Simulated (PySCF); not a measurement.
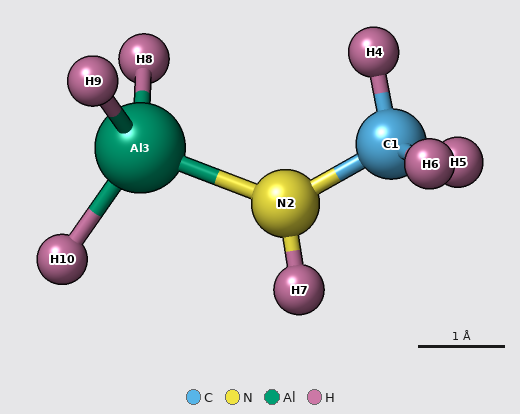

Fig. 1: The input geometry (ball-and-stick view, seen at a tilt; atoms are numbered from 1 in the order of the input). Sticks mark near contacts.

# NMR shielding calculation, with input and output: CH7AlN (charge −1)

- system: CH7AlN, charge −1, SMILES C[NH][AlH3-]
- method: GIAO PW91/aug-cc-pVDZ NMR shielding, non-relativistic, IEF-PCM benzene (PySCF 2.14.0)

The geometry comes from this level: GFN2-xTB. It belongs to a series of runs on one base structure; here: solvent benzene; PW91/aug-cc-pVDZ; conv 1e-08. Figures and captions count atoms from 1; the log counts them from 0 in places.

**Input**
```
{"job": {"kind": "nmr", "xc": "PW91", "basis": "aug-cc-pVDZ", "solvent": "benzene", "pop": false, "scf": {"conv": 1e-08}}, "charge": -1, "multiplicity": 1}
C     -1.468424    -0.128795     0.045046
N     -0.203964     0.550703     0.056076
Al     1.510920    -0.111390    -0.070588
H     -1.274674    -1.197113    -0.052360
H     -2.119679     0.173301    -0.797636
H     -2.054294     0.023668     0.971934
H     -0.350021     1.552939     0.148696
H      1.639091    -1.027894    -1.403544
H      1.852450    -1.021401     1.228239
H      2.477478     1.190636    -0.148391
```

The first line tells a small driver script what to run in PySCF; the rest is the geometry in Å.

Hardware: 1 CPU thread, shared host.

Launched with:
```bash
OMP_NUM_THREADS=1 python <driver script> task.json out
```

**What the program printed**
```
final grid: 71696 points
cycle   1  E = -339.4044625532  dE = -1.325e-01  |g| = 6.244e-01  |ddm| = 6.837e+00
cycle   2  E = -338.0418458202  dE =  1.363e+00  |g| = 1.815e+00  |ddm| = 2.482e+01
cycle   3  E = -339.4919216188  dE = -1.450e+00  |g| = 3.256e-01  |ddm| = 2.469e+01
cycle   4  E = -339.5138587264  dE = -2.194e-02  |g| = 1.363e-01  |ddm| = 5.963e-01
cycle   5  E = -339.5186565930  dE = -4.798e-03  |g| = 5.974e-02  |ddm| = 3.659e-01
cycle   6  E = -339.5196023944  dE = -9.458e-04  |g| = 7.764e-03  |ddm| = 1.410e-01
cycle   7  E = -339.5196255237  dE = -2.313e-05  |g| = 1.821e-03  |ddm| = 4.013e-02
cycle   8  E = -339.5196265562  dE = -1.032e-06  |g| = 1.490e-04  |ddm| = 6.355e-03
cycle   9  E = -339.5196265631  dE = -6.818e-09  |g| = 4.524e-05  |ddm| = 5.035e-04
converged SCF energy = -339.5196265631

GIAO shielding tensors (ppm)
atom      isotropic    diamagn.    paramagn.     s11        s22        s33       span
  0 C      156.142     199.143     -43.001    129.585    145.175    193.668     64.083
  1 N      255.718     298.118     -42.399    229.552    249.624    287.979     58.427
  2 Al     499.425     800.497    -301.072    473.736    476.699    547.839     74.103
  3 H       28.855      28.631       0.224     25.825     26.871     33.870      8.045
  4 H       28.033      27.791       0.242     22.550     26.433     35.117     12.568
  5 H       28.047      27.888       0.159     22.582     26.484     35.076     12.494
  6 H       33.150      38.129      -4.979     24.186     34.017     41.249     17.063
  7 H       27.224      27.937      -0.713     24.157     26.224     31.292      7.135
  8 H       27.160      27.883      -0.723     23.965     26.019     31.497      7.531
  9 H       27.611      28.283      -0.672     24.917     26.492     31.425      6.508
```

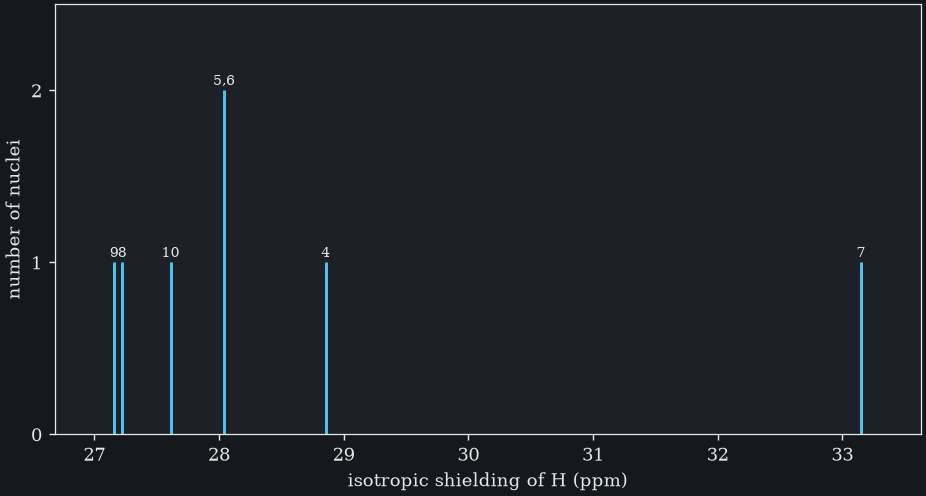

Fig. 2: Isotropic shieldings of the hydrogen nuclei in this fixed geometry, labelled by atom number; shielding grows to the right, so chemical shift grows to the left. The least shielded is H9 (27.2 ppm), the most shielded H7 (33.2 ppm).

**Results in brief**

- outcome: converged
- total energy: −339.519627 hartree
- HOMO: −2.15 eV
- LUMO: 0.90 eV
- isotropic shielding, C: 156.1 ppm
- isotropic shielding, N: 255.7 ppm
- isotropic shielding, Al: 499.4 ppm
- isotropic shielding, H: 27.2 to 33.2 ppm
- wall time: 18 s
- peak memory: 0.58 GiB

**Remarks**

Settings noted for this run: solvent benzene; PW91/aug-cc-pVDZ; conv 1e-08.

Hardware: one thread of Intel Xeon at 2.5 GHz. The machine was shared with other jobs.
